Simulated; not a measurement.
# Cs on Al(111): change of the work function, part 3 of 4

Wanted: Δφ(θ) for Cs/Al(111), starting from the fcc site.

Plane-wave DFT, PBE, built-in PAW.

So far, work function, upper face (eV): step 2 (the clean slab) 4.02; step 3 (37 atoms, coverage 0.111 ML, cell 3x3) 1.52.

### Step 4. Adsorbate added, k-mesh 6×6×1, coverage 0.25 ML

System of this step: Cs/Al(111). The cell holds 17 atoms: 16 Al and 1 Cs. Cell: a = 5.728 Å, b = 5.728 Å, c = 28.334 Å, α = 90.0°, β = 90.0°, γ = 60.0°. Vacuum lies along c.

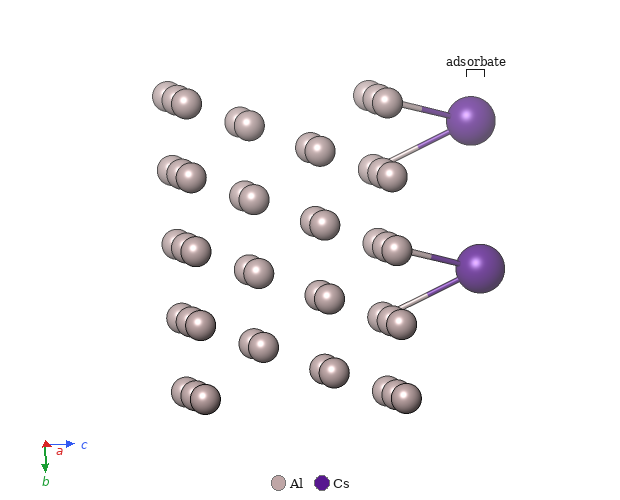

The cell of this step (aluminium light grey, caesium purple). Bonds to atoms that aren't drawn are left out. 1×2×1 cells are drawn. Some periodic images of atoms are drawn too.

Another coverage, to see how the dipoles act on each other as their distance changes.

Input file input.yaml:

```yaml
crystal:
  lattice:
    - [5.7275649276, 0.0, 0.0]
    - [2.8637824638, 4.9602167292, 0.0]
    - [0.0, 0.0, 28.333914194]
  atoms:
    - { symbol: Al, position: [0.0, 0.0, 0.3176405469] }
    - { symbol: Al, position: [0.1666666667, 0.1666666667, 0.4001659817] }
    - { symbol: Al, position: [0.3333333333, 0.3333333333, 0.4808357789] }
    - { symbol: Al, position: [0.0, 0.0, 0.5631947678] }
    - { symbol: Al, position: [0.0, 0.5, 0.3176405469] }
    - { symbol: Al, position: [0.1666666667, 0.6666666667, 0.4001659817] }
    - { symbol: Al, position: [0.3333333333, 0.8333333333, 0.4808357789] }
    - { symbol: Al, position: [0.0, 0.5, 0.5631947678] }
    - { symbol: Al, position: [0.5, 0.0, 0.3176405469] }
    - { symbol: Al, position: [0.6666666667, 0.1666666667, 0.4001659817] }
    - { symbol: Al, position: [0.8333333333, 0.3333333333, 0.4808357789] }
    - { symbol: Al, position: [0.5, 0.0, 0.5631947678] }
    - { symbol: Al, position: [0.5, 0.5, 0.3176405469] }
    - { symbol: Al, position: [0.6666666667, 0.6666666667, 0.4001659817] }
    - { symbol: Al, position: [0.8333333333, 0.8333333333, 0.4808357789] }
    - { symbol: Al, position: [0.5, 0.5, 0.5631947678] }
    - { symbol: Cs, position: [0.1666666667, 0.1666666667, 0.6823594531] }
kpoints:
  mp_grid: { grid: [6, 6, 1] }
hamiltonian:
  xc: pbe
scf:
  occupations: { method: fermi_dirac, width: 0.1 }
  convergence: { dr2_threshold: 1.0e-08 }
efield:
  axis: 3
  dipole_correction: true
  ramp_position: 0.97
  ramp_width: 0.06
relax:
  f_tol: 0.02
  max_steps: 60
  constraints: [{ sites: [0, 1, 4, 5, 8, 9, 12, 13] }]
output:
  dos: { projected: true, e_range: [-8, 4] }
  write_potential: true
  write_density: true
  volumetric_format: npy
  elf: true
```

Command:

```sh
dft run input.yaml --threads 2 --pin off --max-ram 4096MiB --backend cpu --events-out ev --progress --plain --runs-dir out
```

Numbers of over 12 decimals in the logs are rounded to 6 here.

Log:

```text
[...]
Crystal: 17 atoms, lattice volume = 804.965 Å³
Basis set: ecut = 420 eV, 15839 PW (Γ), exchange–correlation on 80×80×384 points (8 copies of the dense FFT grid, shifted against one another)
Bands: 46, of which v1, the nominal top of the filled ones, is band 29 counted from 1 (28 counted from 0)
Symmetry: 6 space group operations
[...]
k-points: 7 of 36 (time reversal used)
[...]
SCF iter   1: F=—  HF=-14268.581590 eV  |F-HF|=—  |Δ(HF+E_count)|=         —  Δρ=1.69e-3  dr2=4.64e-1  ethr=1.77e-3  p=0.363 e·Å  D=8.15e-2 V/Å  ΔV_dip=-2.31 eV  dr2_dipole=2.37e-1  V_vac-E_F(+/−)=1.67/3.98 eV  ⟨swp⟩=18.9  Hψ=3191  notcnv=0  defer=2
[...]
SCF iter   9: F=-14268.544440 eV  HF=-14268.544440 eV  |F-HF|=5.90e-9  |Δ(HF+E_count)|=   2.62e-8  Δρ=5.33e-7  dr2=9.90e-9  ethr=1.75e-11  p=0.328 e·Å  D=7.37e-2 V/Å  ΔV_dip=-2.09 eV  dr2_dipole=7.12e-11  V_vac-E_F(+/−)=1.94/4.03 eV  ⟨swp⟩=12.4  Hψ=2782  notcnv=0
SCF 1 converged in 9 iterations: F = -14268.544440 eV  dr2 = 9.90e-9
[...]
relax step   1: F+E_penalty+E_count = -14268.54443992 eV  Δ(F+E_penalty+E_count) = +0.000e0 eV  max|allowed force component| = 1.753e-1 eV/Å  Δτ_max = 0.0000 Å  (9 SCF iters, accepted)
[...]
SCF iter   1: F=—  HF=-14268.556323 eV  |F-HF|=—  |Δ(HF+E_count)|=         —  Δρ=4.10e-4  dr2=5.30e-3  ethr=6.63e-6  p=0.328 e·Å  D=7.37e-2 V/Å  ΔV_dip=-2.09 eV  dr2_dipole=1.95e-4  V_vac-E_F(+/−)=1.94/4.03 eV  ⟨swp⟩=2.9  Hψ=1129  notcnv=0
[...]
eigensolver tolerance schedule calibrated: the retry pair's looser diagonalisation under-reported the residual by θ = 0.29 (0.11/decade); ethr = c·dr2/N_el runs at the constant in force after the calibration composes with the one it found (an armed cap, an earlier calibration), c = 8.6e-2
[...]
SCF iter   2: F=—  HF=-14268.555396 eV  |F-HF|=—  |Δ(HF+E_count)|=   9.28e-4  Δρ=1.94e-4  dr2=7.29e-4  ethr=6.63e-6  p=0.329 e·Å  D=7.39e-2 V/Å  ΔV_dip=-2.10 eV  dr2_dipole=4.09e-5  V_vac-E_F(+/−)=1.93/4.03 eV  ⟨swp⟩=2.3  Hψ=478  notcnv=0
[...]
SCF iter   7: F=-14268.555436 eV  HF=-14268.555436 eV  |F-HF|=2.94e-9  |Δ(HF+E_count)|=   2.68e-8  Δρ=4.51e-7  dr2=5.36e-9  ethr=1.51e-11  p=0.330 e·Å  D=7.41e-2 V/Å  ΔV_dip=-2.10 eV  dr2_dipole=1.06e-9  V_vac-E_F(+/−)=1.93/4.03 eV  ⟨swp⟩=8.9  Hψ=2301  notcnv=0
SCF 2 converged in 7 iterations: F = -14268.555436 eV  dr2 = 5.36e-9
relax step   2: F+E_penalty+E_count = -14268.55543608 eV  Δ(F+E_penalty+E_count) = -1.100e-2 eV  max|allowed force component| = 7.988e-2 eV/Å  Δτ_max = 0.0548 Å  (7 SCF iters, accepted)
SCF iter   1: F=—  HF=-14268.559618 eV  |F-HF|=—  |Δ(HF+E_count)|=         —  Δρ=3.31e-4  dr2=2.77e-3  ethr=8.50e-5  p=0.330 e·Å  D=7.41e-2 V/Å  ΔV_dip=-2.10 eV  dr2_dipole=5.77e-4  V_vac-E_F(+/−)=1.93/4.03 eV  ⟨swp⟩=3.4  Hψ=826  notcnv=0
[...]
SCF iter   9: F=-14268.559364 eV  HF=-14268.559364 eV  |F-HF|=4.00e-9  |Δ(HF+E_count)|=  3.07e-10  Δρ=1.15e-7  dr2=2.40e-9  ethr=1.75e-11  p=0.334 e·Å  D=7.51e-2 V/Å  ΔV_dip=-2.13 eV  dr2_dipole=2.17e-9  V_vac-E_F(+/−)=1.90/4.03 eV  ⟨swp⟩=8.7  Hψ=1824  notcnv=0
SCF 3 converged in 9 iterations: F = -14268.559364 eV  dr2 = 2.40e-9
relax step   3: F+E_penalty+E_count = -14268.55936390 eV  Δ(F+E_penalty+E_count) = -3.928e-3 eV  max|allowed force component| = 2.559e-2 eV/Å  Δτ_max = 0.0509 Å  (9 SCF iters, accepted)
SCF iter   1: F=—  HF=-14268.559530 eV  |F-HF|=—  |Δ(HF+E_count)|=         —  Δρ=7.20e-5  dr2=2.62e-4  ethr=2.49e-6  p=0.334 e·Å  D=7.51e-2 V/Å  ΔV_dip=-2.13 eV  dr2_dipole=4.27e-7  V_vac-E_F(+/−)=1.90/4.03 eV  ⟨swp⟩=2.7  Hψ=755  notcnv=0
[...]
SCF iter   6: F=-14268.559609 eV  HF=-14268.559609 eV  |F-HF|=2.83e-9  |Δ(HF+E_count)|=   2.01e-9  Δρ=1.90e-7  dr2=2.80e-9  ethr=1.75e-11  p=0.335 e·Å  D=7.54e-2 V/Å  ΔV_dip=-2.14 eV  dr2_dipole=1.59e-9  V_vac-E_F(+/−)=1.89/4.03 eV  ⟨swp⟩=9.0  Hψ=2259  notcnv=0
SCF 4 converged in 6 iterations: F = -14268.559609 eV  dr2 = 2.80e-9
relax step   4: F+E_penalty+E_count = -14268.55960873 eV  Δ(F+E_penalty+E_count) = -2.448e-4 eV  max|allowed force component| = 7.429e-3 eV/Å  Δτ_max = 0.0151 Å  (6 SCF iters, accepted)
[...]
WARN: The output density's exchange-correlation potential varies sharply where the density is thin. Do not read a vacuum level from v_tot or v_xc, or from such a field of the output density. On a cell that repeats whose density bears no net charge and no dipole along the vacuum's axis use v_es (v_loc + v_h of the components); under efield.dipole_correction with no amplitude use v_es + v_field, which holds any externa [...]
SCF converged after 6 iterations
Free energy (F): -14268.559609 eV
[...]
Internal energy: -14268.301215 eV  (E = F + TS)
E sigma→0 (E₀):  -14268.430412 eV
Entropy (-TS):   -0.258394 eV (-15.200 meV/atom)
Fermi energy:    1.335591 eV
Dipole field:    D = 0.075395 V/Å  (p = 0.335396 e·Å, saw-weighted, corrected)
Work function:   Φ+ = 1.8911 eV   Φ− = 4.0275 eV
[...]
--- Forces (eV/Å), atoms counted from 1 ---
  atom   1  Al     0.01418586     0.00819021    -0.00084079
  atom   2  Al     0.00000000    -0.00000000     0.00222133
  atom   3  Al     0.00006031     0.00003482    -0.00113560
  atom   4  Al    -0.00001428    -0.00000824     0.00257811
  atom   5  Al     0.00000000    -0.01638042    -0.00084079
  atom   6  Al    -0.00204783     0.00118231    -0.00752442
  atom   7  Al     0.00000000    -0.00006964    -0.00113560
  atom   8  Al     0.00000000     0.00001648     0.00257811
  atom   9  Al    -0.01418586     0.00819021    -0.00084079
  atom  10  Al    -0.00000000    -0.00236463    -0.00752442
  atom  11  Al    -0.00006031     0.00003482    -0.00113560
  atom  12  Al     0.00001428    -0.00000824     0.00257811
  atom  13  Al     0.00000000    -0.00000000     0.02553760
  atom  14  Al     0.00204783     0.00118231    -0.00752442
  atom  15  Al    -0.00000000     0.00000000    -0.00082307
  atom  16  Al     0.00000000     0.00000000     0.00122636
  atom  17  Cs     0.00000000    -0.00000000    -0.00742876
  max |Σ_I F_I| component: 3.47e-5 eV/Å
--- Band table (eV; the first three rows and the last of 7) ---
  k-point 0: bands = [... 25 lower, -0.6570, -0.6570, 0.4412, 1.1419, 1.1419, 1.1880, 1.3202, 1.3798, ... 13 higher]
  k-point 1: bands = [... 25 lower, 0.1181, 0.1280, 0.5665, 0.5789, 0.6520, 1.1238, 1.4680, 1.7574, ... 13 higher]
  k-point 2: bands = [... 25 lower, 0.3104, 0.9102, 1.1548, 1.5487, 1.5498, 1.8680, 1.9636, 2.1222, ... 13 higher]
  k-point 6: bands = [... 25 lower, 0.6609, 0.6936, 1.6114, 2.2066, 2.2670, 2.4376, 2.6703, 2.7470, ... 13 higher]
--- Relaxed structure (4 steps of the walk, 4 accepted, 0 SCFs on fresh bases) ---
  F+E_penalty+E_count = -14268.55960873 eV   max|allowed force component| = 7.429e-3 eV/Å
  atoms:
[...]
- { symbol: Al, position: [0.166667, 0.166667, 0.4001659817] }
    - { symbol: Al, position: [0.334404, 0.334404, 0.481074] }
    - { symbol: Al, position: [-0.00107748, -0.00107748, 0.562091] }
    - { symbol: Al, position: [0.0, 0.500000, 0.317641] }
    - { symbol: Al, position: [0.166667, 0.666667, 0.4001659817] }
    - { symbol: Al, position: [0.334404, 0.831191, 0.481074] }
    - { symbol: Al, position: [-0.00107748, 0.502155, 0.562091] }
    - { symbol: Al, position: [0.500000, -1.7959490104491818e-17, 0.317641] }
    - { symbol: Al, position: [0.666667, 0.166667, 0.4001659817] }
    - { symbol: Al, position: [0.831191, 0.334404, 0.481074] }
    - { symbol: Al, position: [0.502155, -0.00107748, 0.562091] }
    - { symbol: Al, position: [0.500000, 0.500000, 0.317641] }
    - { symbol: Al, position: [0.666667, 0.666667, 0.4001659817] }
    - { symbol: Al, position: [0.833333, 0.833333, 0.480628] }
    - { symbol: Al, position: [0.500000, 0.500000, 0.567024] }
    - { symbol: Cs, position: [0.166667, 0.166667, 0.679485] }
```

Wall time 57 s (2 threads of Arm Neoverse V1, shared host); peak memory 0.97 GiB; 1.9 min of CPU time.

The steps of the relaxation:

| step | energy less that of the first step (eV) | largest force component (eV/Å) |
| --- | --- | --- |
| 1 | 0.0000 | 0.1753 |
| 2 | -0.0110 | 0.0799 |
| 3 | -0.0149 | 0.0256 |
| 4 | -0.0152 | 0.0074 |

Forces are held to the 6 operations that the run works with; a distortion that breaks them can't arise in this run.

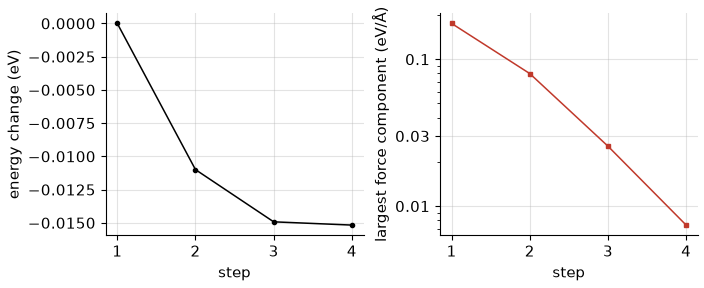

Energy and largest force along the relaxation.

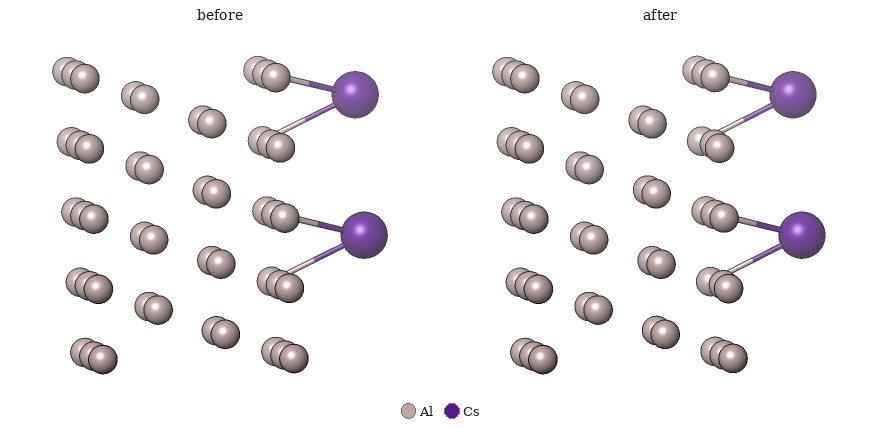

Before and after, at one scale. Bonds to atoms that aren't drawn are left out.

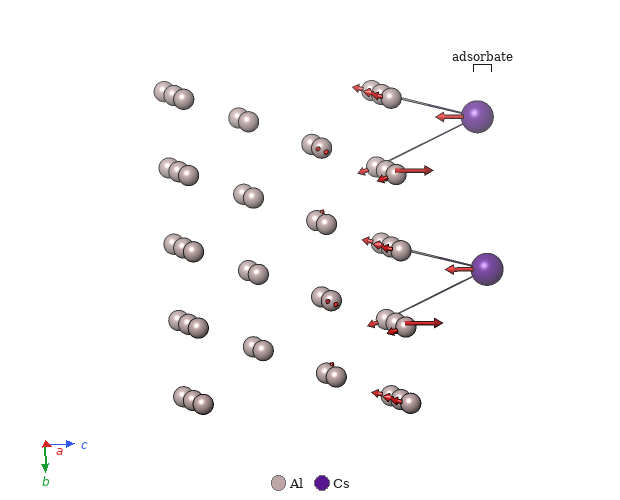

Displacements in the relaxation, exaggerated; the longest in the cell stands for 0.11 Å. Bonds to atoms that aren't drawn are left out. 1×2×1 cells are drawn. Some periodic images of atoms are drawn too.

The atoms that moved most (Å):

| atom | dx | dy | dz | length |
| --- | --- | --- | --- | --- |
| Al16 | 0.000 | 0.000 | 0.108 | 0.108 |
| Cs17 | 0.000 | 0.000 | -0.081 | 0.081 |
| Al4 | -0.009 | -0.005 | -0.031 | 0.033 |
| Al12 | 0.009 | -0.005 | -0.031 | 0.033 |
| Al8 | 0.000 | 0.011 | -0.031 | 0.033 |
| Al11 | -0.009 | 0.005 | 0.007 | 0.013 |
| Al7 | 0.000 | -0.011 | 0.007 | 0.013 |
| Al3 | 0.009 | 0.005 | 0.007 | 0.013 |

The relaxed structure:

```
Al Cs
1.0
     5.72756    0.00000    0.00000
     2.86378    4.96022    0.00000
     0.00000    0.00000   28.33391
Al Cs
16 1
Direct
  0.00000 0.00000 0.31764
  0.16667 0.16667 0.40017
  0.33440 0.33440 0.48107
  0.99892 0.99892 0.56209
  0.00000 0.50000 0.31764
  0.16667 0.66667 0.40017
  0.33440 0.83119 0.48107
  0.99892 0.50215 0.56209
  0.50000 0.00000 0.31764
  0.66667 0.16667 0.40017
  0.83119 0.33440 0.48107
  0.50215 0.99892 0.56209
  0.50000 0.50000 0.31764
  0.66667 0.66667 0.40017
  0.83333 0.83333 0.48063
  0.50000 0.50000 0.56702
  0.16667 0.16667 0.67949
```

This step gave:

```
energy at zero smearing        : -14268.4304 eV
work function, upper face      : 1.891 eV
work function, lower face      : 4.027 eV
dipole along the normal        : 0.3354 e·Å
step between the vacuum levels : -2.136 eV
```

Running mean over 2.338 Å of the planar mean; the ramp of the sawtooth is left out. Table of electron's electrostatic potential energy less the Fermi level by z:

| z (Å) | electron's electrostatic potential energy less the Fermi level (eV) |
| --- | --- |
| 4 | 4.03 |
| 6 | 3.93 |
| 8 | -1.36 |
| 10 | -4.57 |
| 12 | -4.76 |
| 14 | -4.62 |
| 16 | -4.36 |
| 18 | 0.181 |
| 20 | -1.34 |
| 22 | 1.56 |
| 24 | 1.86 |

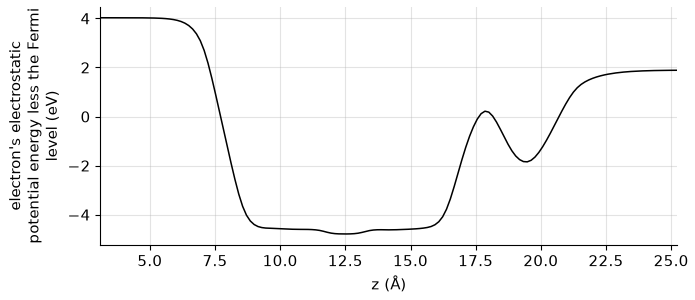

Electron's electrostatic potential energy less the Fermi level against z.

[end of part 3 of 4]

[Logs are printed without paths, hosts, clocks, repeated set-up lines and the standing remarks that a program may print on its own settings, such as how far it seeks lower states.]

[Hosts, paths, dates, database ids (printed as entryN), source tags and the programs' standing remarks are cut or masked in the printed files.]

[Maps of the electrostatic potential energy from the program leave out the sawtooth potential of an applied field or a dipole correction, so their vacuum need not be flat; planar profiles and work functions include it.]
